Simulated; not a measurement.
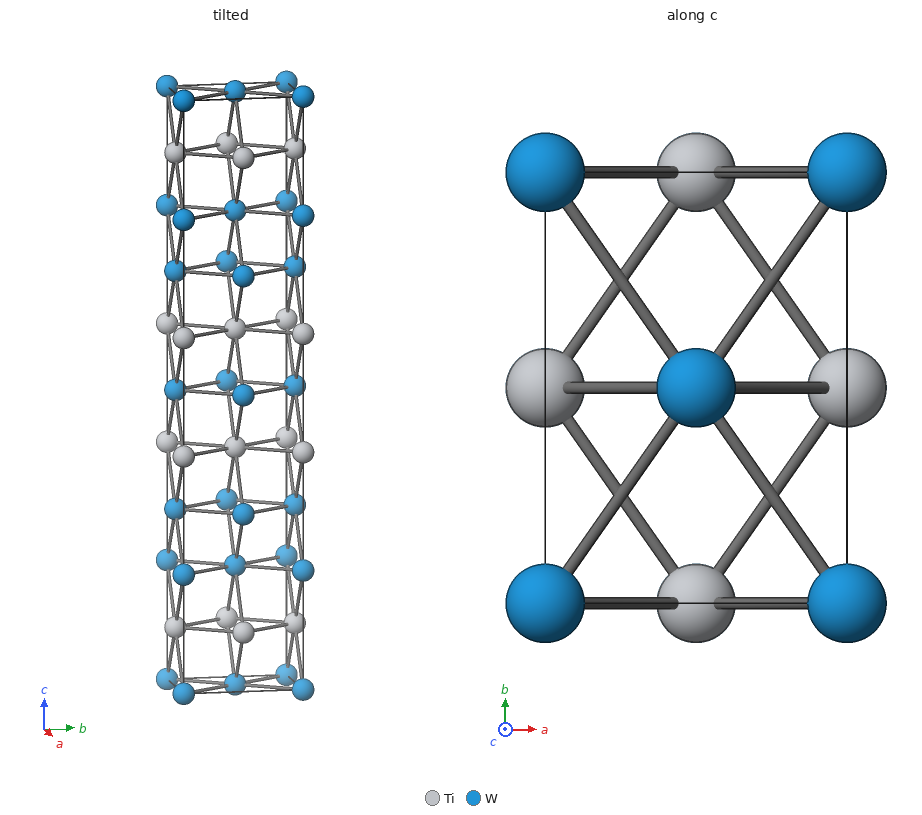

Shown here is a ball-and-stick view of the crystal, taken slightly off an axis and along the c axis. The conventional unit cell is outlined; an atom on or near a face, edge or corner is repeated at each equivalent position.

Ti2W3, space group Fmmm (No. 69), a = 3.177 Å, b = 4.537 Å, c = 22.448 Å, α = 90.00°, β = 90.00°, γ = 90.00°. The cell started as a structure type filled with these elements by a generator (whether the compound takes this form wasn't checked). Earlier steps of the study, as a rule a relaxation of our own, may have changed the cell and positions, so they can lie some per cent off the listed ones. It was run through an electronic-structure code as a DFT input.

This one geometry was computed with an electronic-structure code (DFT, plane waves, PAW) at three levels of theory: PBE with spin-orbit coupling, PBEsol and PBE.

Which level gives the highest pressure at this volume, and what does that say about its equilibrium volume?

Highest: PBE with spin-orbit coupling (0.2 GPa) and PBE (0.0 GPa), which points to the largest equilibrium volume. Lowest, with the smallest volume: PBEsol (-7.1 GPa). Levels within 0.5 GPa of each other can't be told apart.

How does the band gap change with the level of theory?

All levels give a metal.

Collect the results in a table.

| level | cutoff (eV) | k-mesh of the run's cell | gap (eV) | pressure (GPa) |
| --- | --- | --- | --- | --- |
| PBE with spin-orbit coupling | 420 | 14×14×14 | metal | 0.2 |
| PBEsol | 420 | 14×14×14 | metal | -7.1 |
| PBE | 420 | 14×14×14 | metal | 0.0 |

Gaps are taken on the k-mesh, the band path or extra points of each run.

Wall time of the runs with 5 atoms in the input: PBEsol single point, 1.7 min; PBE single point, 1.8 min; PBE single point with spin-orbit coupling, 6.7 min. They ran on 4 threads of Intel Xeon at 2.5 GHz (Skylake/Cascade Lake). Launch command: `dft run input.yaml --threads 4 --pin off --max-ram 8192MiB --backend cpu --events-out ev --progress --plain --runs-dir out`. The times give a sense of scale, and aren't a controlled comparison. The hosts were shared, and the program was a development build.
